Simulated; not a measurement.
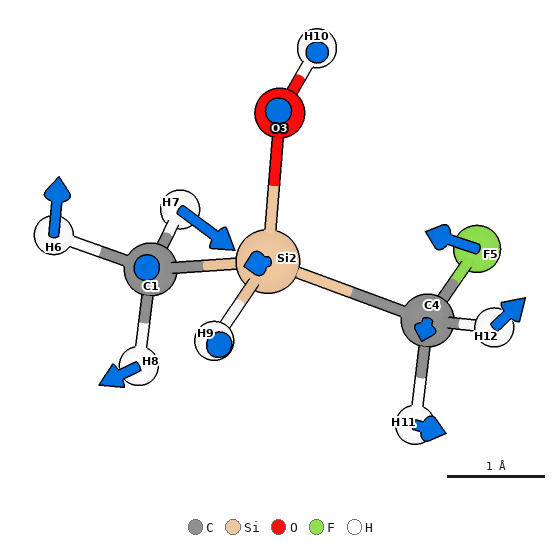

A relaxation of C₂H₇FOSi (coarse preliminary run). The starting structure is drawn; blue arrows show the displacements, magnified 5 times. The two geometries are superimposed by the best rigid fit.

The picture is a ball-and-stick view, seen at a tilt.

The start comes from a force field.

The calculation used an electronic-structure code, RKS PBE-D4/def2-SVP.

The input:
```yaml
crystal:
  periodic: [false, false, false]
  atoms:
    - {symbol: C, position_ang: [-0.743000, 1.000300, 0.936300]}
    - {symbol: Si, position_ang: [0.324100, -0.360900, 0.429500]}
    - {symbol: O, position_ang: [1.899700, 0.100600, 0.487500]}
    - {symbol: C, position_ang: [-0.078600, -0.993400, -1.249500]}
    - {symbol: F, position_ang: [0.082500, -0.037300, -2.189500]}
    - {symbol: H, position_ang: [-0.546000, 1.420600, 1.926900]}
    - {symbol: H, position_ang: [-0.667000, 1.887900, 0.234800]}
    - {symbol: H, position_ang: [-1.800000, 0.744900, 0.919600]}
    - {symbol: H, position_ang: [0.151200, -1.429700, 1.463900]}
    - {symbol: H, position_ang: [2.218600, 0.749200, -0.140500]}
    - {symbol: H, position_ang: [-1.222900, -1.266300, -1.274000]}
    - {symbol: H, position_ang: [0.458400, -1.871000, -1.511000]}
basis:
  gaussian: {orbitals: def2-SVP}
hamiltonian: {xc: pbe, dispersion: d4}
relax: {f_tol: 0.03, max_steps: 200}
```

Run as
```bash
dft run in.yaml --threads 4 --pin off --events-out ev --progress --plain --max-ram 10444MiB
```

### What did the optimiser do to the structure, and how much energy did it gain?

After 4 accepted moves (5 points after the start) the energy has fallen by 9.11 kcal/mol. The largest force component goes from 3.5 to 0.024 eV/Å. The line search rejected the trial step at point 4 of the run, counted from 0. The largest move after the best rigid fit is that of H7, 0.15 Å. By element the largest moves are H 0.15 Å, F 0.15 Å, O 0.11 Å, C 0.08 Å, Si 0.07 Å. Near-neighbour distances that change, for instance: C1–Si2 1.802 → 1.881 Å, Si2–C4 1.839 → 1.910 Å, C4–H11 1.177 → 1.115 Å, C4–F5 1.350 → 1.409 Å. Among the angles between lasting bonds that change: C1–Si2–H9 106.0° → 112.1°, C1–Si2–C4 112.8° → 107.7°, Si2–O3–H10 119.1° → 114.6°.

A run of the calculation behind this (12 atoms in its input) took 9.5 s on 4 threads of Intel Xeon Platinum 8259CL. The host was shared with other jobs. The program was a development build.
